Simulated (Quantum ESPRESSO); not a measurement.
# The band structure of SnSeS

A single layer of SnSeS with a hexagonal cell, 3.1 Å from its lowest to its highest nuclei, a = 3.789 Å in the plane. The plot shows bands calculated in Quantum ESPRESSO with the PBE functional (a plane-wave cutoff of 1415 eV). Dots are the computed points. Zero is the top of the valence band.

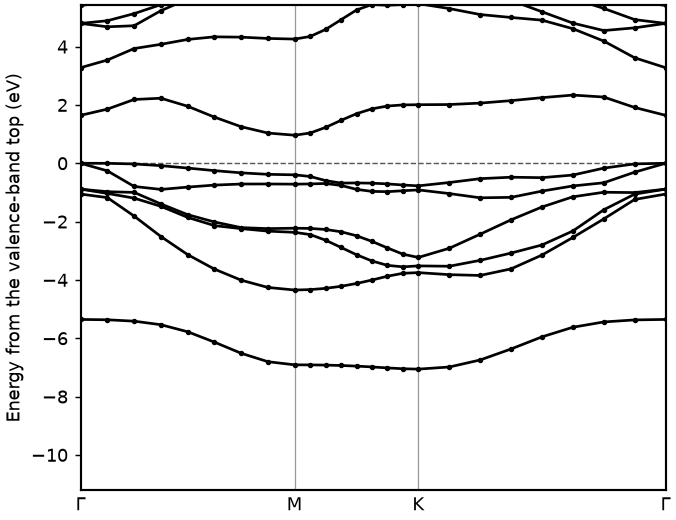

On the lines shown, the highest filled state is at Γ, the lowest empty one at M. The gap between them is 0.96 eV and indirect; the smallest vertical gap is 1.36 eV, at M. The top valence bands (5 of them) reach down to −4.3 eV. A gap of 1.0 eV parts them from the next set. PBE as a rule gives too small a gap, so the measured one is probably larger. Spin–orbit coupling is left out.

| point | highest filled (eV) | lowest empty (eV) | difference (eV) |
| --- | --- | --- | --- |
| Γ | 0.00 | 1.64 | 1.64 |
| M | −0.40 | 0.96 | 1.36 |
| K | −0.77 | 2.01 | 2.78 |

Wall times in the study that this comes from, which may hold more runs than are used here (Quantum ESPRESSO's pw.x, PBE, SnSeS, 3 atoms, cutoff 104 Ry), all on 4 MPI ranks of Arm Neoverse V1, shared host:

| run | k-mesh | wall time |
| --- | --- | --- |
| SCF | 9×9×1 | 48 s |
| bands at fixed density | – | 25 s |

Each time is that of one step. Some steps read the files of earlier runs, which need not all be listed here.

[This study's Quantum ESPRESSO runs used version 7.5.]
